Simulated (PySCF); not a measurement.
## CH$_{7}$NOSi$_{3}$: core-level calculation

The run: core-level calculation of CH$_{7}$NOSi$_{3}$. Method and program: delta-SCF UKS SCAN, pcX-2 on the ionised atom, pcseg-1 elsewhere, non-relativistic (PySCF 2.14.0).

It belongs to a series of runs on one base structure; here: no relativity. Figures and captions count atoms from 1; the log counts them from 0 in places.

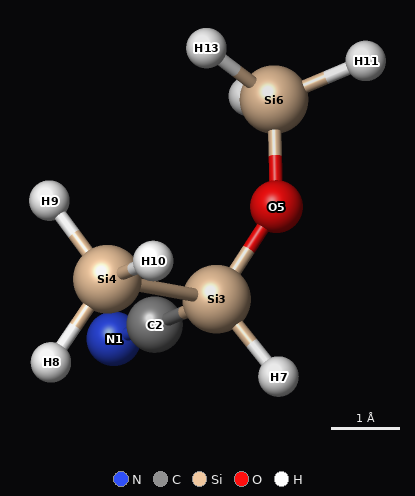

*The structure (ball-and-stick view, seen at an oblique angle; atoms are numbered from 1 in the order of the input).*

Bond lengths as drawn: C–N 1.16 Å, C–Si 1.87 Å, H–Si 1.49 Å, O–Si 1.65 to 1.67 Å and Si–Si 2.34 Å.

### Input file
```
{"job": {"kind": "xps", "x2c": false}, "charge": 0, "multiplicity": 1}
N     -1.561546     2.735327     0.850192
C     -1.097697     1.924662     0.161750
Si    -0.372849     0.568031    -0.898619
Si    -1.675042    -1.347608    -0.536174
O      1.191897     0.329570    -0.437593
Si     2.213582     0.053076     0.851249
H     -0.403249     1.070088    -2.297264
H     -3.098968    -1.060698    -0.883679
H     -1.571637    -1.730510     0.903879
H     -1.163426    -2.462449    -1.389319
H      3.590153    -0.107283     0.310079
H      2.156325     1.204809     1.796180
H      1.797250    -1.194392     1.559227
```

The first line tells a small driver script what to run in PySCF; the rest is the geometry in Å.

Run as:
```bash
OMP_NUM_THREADS=1 python <driver script> task.json out
```

### Log
```
ground state, core basis on atom 0 (N), 162 functions
  cycle   1  E = -1040.58727477  |g| = 7.63e-01
  cycle   2  E = -1040.09359339  |g| = 1.71e+00
  cycle   3  E = -1040.69079409  |g| = 2.45e-01
  cycle   4  E = -1040.69817955  |g| = 1.78e-01
  cycle   5  E = -1040.70461868  |g| = 4.52e-02
  cycle   6  E = -1040.70516816  |g| = 4.79e-03
  cycle   7  E = -1040.70517374  |g| = 1.67e-03
  cycle   8  E = -1040.70517637  |g| = 3.31e-04
  E(ground) = -1040.80629610 Eh
hole in N 1s of atom 0
  cycle   1  E = -1025.11163302  |g| = 1.84e+00
  cycle   2  E = -1020.87088904  |g| = 2.76e+00
[... 115 cycles left out ...]
  cycle   1  E = -1036.43017919  |g| = 1.22e+00
  cycle   2  E = -1035.11153882  |g| = 1.46e+00
  cycle   3  E = -1036.49095727  |g| = 6.35e-01
  cycle   4  E = -1036.69534184  |g| = 3.06e-01
  cycle   5  E = -1036.71784061  |g| = 2.36e-01
  cycle   6  E = -1036.74004646  |g| = 1.09e-01
  cycle   7  E = -1036.74499439  |g| = 1.69e-02
  cycle   8  E = -1036.74513057  |g| = 5.37e-03
  cycle   9  E = -1036.74514425  |g| = 9.99e-04
  cycle  10  E = -1036.74514608  |g| = 3.74e-04
  E(ion) = -1036.81823755 Eh   <S^2> = 0.7513   hole on atom = 1.003   binding energy = 108.252 eV
  2p3/2 = 107.995 eV   2p1/2 = 108.614 eV
```

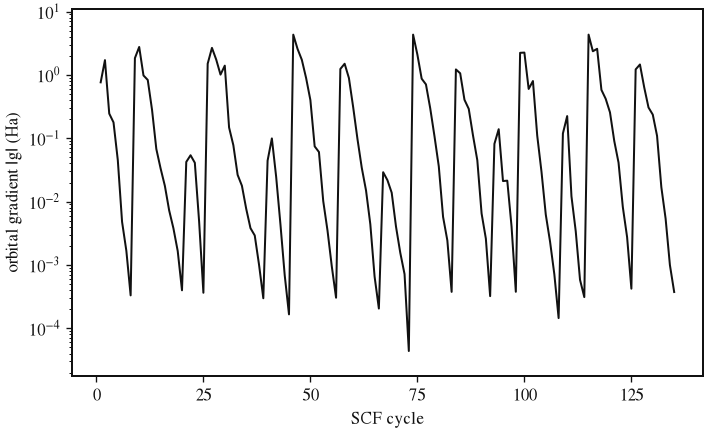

*Convergence of the self-consistent field: orbital gradient |g| against the SCF cycle.*

All cycles printed in the log are drawn one after another.

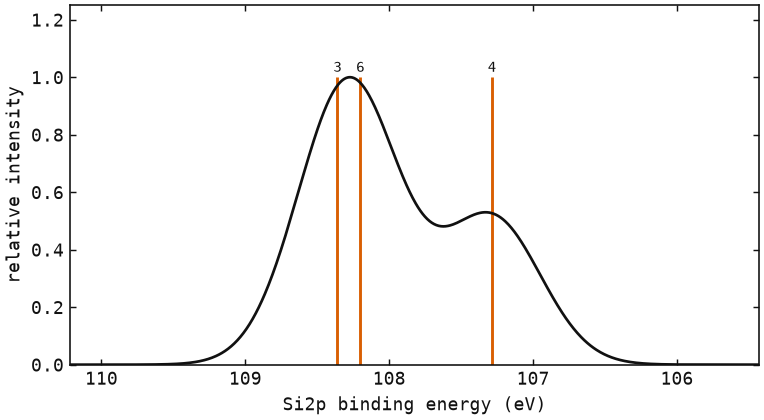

*Si2p binding energies by ΔSCF of the atoms computed, labelled by atom number, with a Gaussian envelope of 0.8 eV full width.*

They run from 107.29 eV (atom 4) to 108.36 eV (atom 3).

### Results in brief

| quantity | value |
| --- | --- |
| outcome | converged |
| hardware | 1 CPU thread, shared host |
| wall time | 92 s |
| peak memory | 0.64 GiB |

Hardware: one thread of Arm Neoverse N1. The machine was shared with other jobs.
